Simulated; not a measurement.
# Converging the field response of a BaCeO3 (001), BaO faces film, part 3 of 3

Aim: a convergence study of the equivalent conductor thickness of a BaCeO3 (001), BaO faces film, with the cost of each setting.

Plane-wave DFT, PBE, built-in PAW (the session's first sound run).

So far, equivalent conductor thickness p/(ε₀AE) (Å): step 2 (single point, setting first choice) 10.3; step 15 (run, box 26.9 Å (run 4)) 10.4; step 16 (single point, box 26.9 Å (run 7)) 10.3; step 17 (single point, box 26.9 Å (run 8)) 10.3; step 18 (single point, box 26.9 Å (run 9)) 10.3.

## Step 19: Run, box 26.9 Å (run 5)

This step: plane-wave DFT, LDA, built-in PAW.

input.yaml

```yaml
crystal:
  lattice:
    - [4.44, 0.0, 0.0]
    - [0.0, 4.44, 0.0]
    - [0.0, 0.0, 26.88]
  atoms:
    - { symbol: Ba, position: [0.0, 0.0, 0.3348214286] }
    - { symbol: O, position: [0.5, 0.5, 0.3348214286] }
    - { symbol: Ce, position: [0.5, 0.5, 0.4174107143] }
    - { symbol: O, position: [0.0, 0.5, 0.4174107143] }
    - { symbol: O, position: [0.5, 0.0, 0.4174107143] }
    - { symbol: Ba, position: [0.0, 0.0, 0.5] }
    - { symbol: O, position: [0.5, 0.5, 0.5] }
    - { symbol: Ce, position: [0.5, 0.5, 0.5825892857] }
    - { symbol: O, position: [0.0, 0.5, 0.5825892857] }
    - { symbol: O, position: [0.5, 0.0, 0.5825892857] }
    - { symbol: Ba, position: [0.0, 0.0, 0.6651785714] }
    - { symbol: O, position: [0.5, 0.5, 0.6651785714] }
kpoints:
  mp_grid: { grid: [6, 6, 1] }
hamiltonian:
  xc: lda
scf:
  occupations: { method: fixed }
  convergence: { dr2_threshold: 1.0e-10 }
efield:
  axis: 3
  dipole_correction: true
  ramp_position: 0.97
  ramp_width: 0.06
  amplitude: 0.1
output:
  write_potential: true
  write_density: true
  volumetric_format: npy
```

The run is started by

```console
$ dft run input.yaml --threads 4 --pin off --max-ram 6144MiB --backend cpu --events-out ev --progress --plain --runs-dir out
```

Numbers of over 12 decimals in the logs are rounded to 6 here.

The log of the run:

```text
[...]
Crystal: 12 atoms, lattice volume = 529.902 Å³
Basis set: ecut = 420 eV, 10433 PW (Γ)
Bands: 60, of which v1, the nominal top of the filled ones, is band 48 counted from 1 (47 counted from 0)
Symmetry: 8 space group operations
k-points: 10 of 36
[...]
k-point 0: bands = [... 44 lower, 1.5762, 1.6580, 1.6871, 1.6871, 3.5100, 3.9273, 4.0633, 4.1541, ... 8 higher]
  k-point 1: bands = [... 44 lower, 1.1403, 1.5470, 1.6277, 1.6501, 3.7136, 4.0668, 4.1303, 4.1515, ... 8 higher]
  k-point 2: bands = [... 44 lower, 1.1389, 1.5037, 1.5770, 1.5949, 4.0635, 4.1493, 4.2007, 4.2496, ... 8 higher]
  k-point 9: bands = [... 44 lower, 1.2224, 1.2763, 1.2763, 1.5851, 4.0584, 4.1491, 4.1515, 4.1659, ... 8 higher]
[key lines of the parts left out:]
SCF converged after 21 iterations
Free energy (F): -34037.312771 eV
Fermi energy:    1.687099 eV
Dipole field:    D = 0.037975 V/Å  (p = 0.111208 e·Å, saw-weighted, corrected)
```

Wall time 18 s (4 threads of Arm Neoverse V2, shared host); peak memory 1.1 GiB; 69 s of CPU time.

The dipole corresponds to a conductor 10.208 Å thick, -0.81 % from the first choice, at 1.0 times its CPU time.

## Step 20: Single point, box 26.9 Å (run 10)

This step: plane-wave DFT, PBE, norm-conserving.

Changes to input.yaml since step 19:

```diff
@@ -21,3 +21,4 @@
 hamiltonian:
-  xc: lda
+  xc: pbe
+  pseudopotentials: { kind: nc }
 scf:
```

The log of the run:

```text
Error: no pseudopotential record for Ce at <dir> Nothing was run.
  By this build's list the table `kind: nc`, `accuracy: standard` of `hamiltonian.pseudopotentials` has no Ce in this build's library.
Fix: take Ce from another table that serves this run, or name a record of your own for Ce alone.
  `kind`, and `accuracy` or `source` (`level` with this project's own files alone, `core` of norm-conserving files with no table named), under `hamiltonian.pseudopotentials` apply to every element of the deck. For PBE this build's library has files of Ce, which may not all serve this run, under
    kind: nc       accuracy: lanthanide_3plus (`lanthanide_3plus` for 3+ ions alone)
    kind: paw      source: dft or jth, or accuracy: standard or stringent (the limits of `source: dft`: that key's Limitations)
  To change Ce alone, name a record of the deck's `kind` under `hamiltonian.pseudopotentials.paw`, as `Ce: <path>` (`python -m dft.pseudopotential add <file.upf> <file.paw>` makes one from a UPF file).
  `python` is the interpreter of the environment that holds the engine's wheel, or a checkout's `.venv/bin/python`.
```

The job ended after 0.03 s (4 threads; peak memory 0.063 GiB).

The input was rejected at the start.

The program's message: “Error: no pseudopotential record for Ce at <dir> Nothing was run.”

## Step 21: Single point, box 26.9 Å (run 11)

This step: plane-wave DFT, PBE, JTH PAW.

Changes to input.yaml since step 20:

```diff
@@ -22,3 +22,3 @@
   xc: pbe
-  pseudopotentials: { kind: nc }
+  pseudopotentials: { kind: paw, source: jth }
 scf:
```

The log of the run:

```text
[...]
k-point 0: bands = [... 44 lower, 1.9326, 2.0014, 2.0402, 2.0402, 3.6582, 4.1051, 4.3939, 4.4847, ... 8 higher]
  k-point 1: bands = [... 44 lower, 1.4964, 1.9057, 1.9733, 2.0057, 3.8558, 4.3001, 4.3967, 4.4814, ... 8 higher]
  k-point 2: bands = [... 44 lower, 1.4876, 1.8661, 1.9270, 1.9551, 4.3779, 4.3926, 4.4778, 4.5957, ... 8 higher]
  k-point 9: bands = [... 44 lower, 1.5641, 1.6298, 1.6298, 1.9440, 4.3892, 4.4784, 4.4973, 4.5115, ... 8 higher]
[key lines of the parts left out:]
SCF converged after 21 iterations
Free energy (F): -34908.433631 eV
Fermi energy:    2.040152 eV
Dipole field:    D = 0.038467 V/Å  (p = 0.112647 e·Å, saw-weighted, corrected)
```

The job ended after 1.9 min (4 threads; peak memory 3.6 GiB).

The dipole corresponds to a conductor 10.340 Å thick, +0.47 % from the first choice, at 6.8 times its CPU time.

## Step 22: Comparing the runs

Times are for 4 threads of Arm Neoverse V2, shared host. The series side by side:

| no. | setting | equivalent conductor thickness p/(ε₀AE) (Å) | time | memory (GiB) |
| --- | --- | --- | --- | --- |
| 1 | first choice | 10.29 | 18 s | 1.1 |
| 2 | cutoff 250 eV | 10.34 | 7.1 s | 0.68 |
| 3 | cutoff 330 eV | 10.30 | 18 s | 0.84 |
| 4 | cutoff 600 eV | 10.29 | 30 s | 1.7 |
| 5 | mesh 1x1 | 12.24 | 2.2 s | 0.48 |
| 6 | mesh 2x2 | 10.39 | 3.6 s | 0.84 |
| 7 | mesh 3x3 | 10.29 | 5.7 s | 0.75 |
| 8 | mesh 12x12 | 10.29 | 53 s | 1.5 |
| 9 | vacuum 10 Å | 10.19 | 12 s | 0.86 |
| 10 | vacuum 14 Å | 10.28 | 15 s | 0.99 |
| 11 | vacuum 26 Å | 10.29 | 24 s | 1.4 |
| 12 | field 0.005 V/Å | 10.28 | 18 s | 1.1 |
| 13 | field 0.03 V/Å | 10.29 | 18 s | 1.1 |
| 14 | field 0.3 V/Å | 10.36 | 18 s | 1.1 |
| 15 | SCF threshold 1e-04 eV | 10.28 | 16 s | 1.1 |
| 16 | SCF threshold 1e-06 eV | 10.29 | 18 s | 1.1 |
| 17 | SCF threshold 1e-08 eV | 10.29 | 17 s | 1.1 |
| 18 | LDA, built-in PAW (420 eV) | 10.21 | 18 s | 1.1 |
| 19 | PBE, JTH PAW (1380 eV) | 10.34 | 1.9 min | 3.6 |

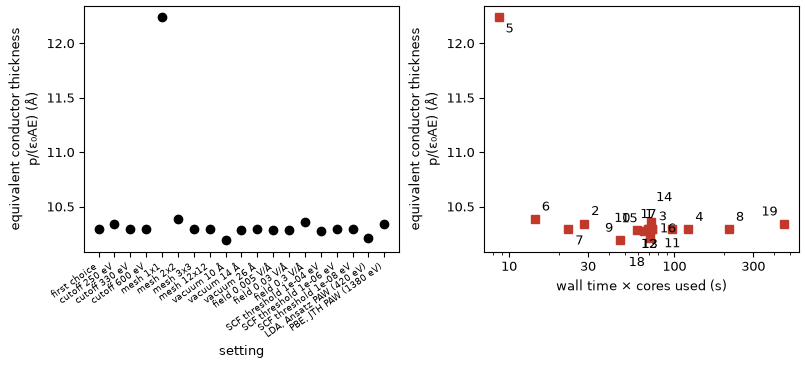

The series as plots; the last panel sets the first result against cost, with the runs numbered as in the table.

## Step 23: What came out

```yaml
equivalent_conductor_thickness_first_choice: 10.29 Å
equivalent_conductor_thickness_cutoff_600_ev: 10.29 Å
equivalent_conductor_thickness_mesh_1x1: 12.24 Å
equivalent_conductor_thickness_vacuum_26_a: 10.29 Å
equivalent_conductor_thickness_lda_dft_paw_420_ev: 10.21 Å
```

What this shows: The first choice gives 10.29 Å. Numerical settings off by more than 1 % against it: mesh 1x1 (+18.9 %). The cheapest single change that stays within 0.5 % is mesh 3x3, at 33 % of the CPU time. Functionals and files move it by -0.8 % (LDA, built-in PAW (420 eV)) and +0.5 % (PBE, JTH PAW (1380 eV)). The film is symmetric and its atoms are held, so the dipole is the electronic response to the field alone. Times of a few seconds on a shared host rank the settings only roughly. In 1 run of the series (vacuum 10 Å) the program warns that electrons reach the sawtooth's ramp, which makes dipole and work function less sure.

[Logs are printed without paths, hosts, clocks, repeated set-up lines and the standing remarks that a program may print on its own settings, such as how far it seeks lower states.]

[Hosts, paths, dates, database ids (printed as entryN), source tags and the programs' standing remarks are cut or masked in the printed files.]

[Maps of the electrostatic potential energy from the program leave out the sawtooth potential of an applied field or a dipole correction, so their vacuum need not be flat; planar profiles and work functions include it.]
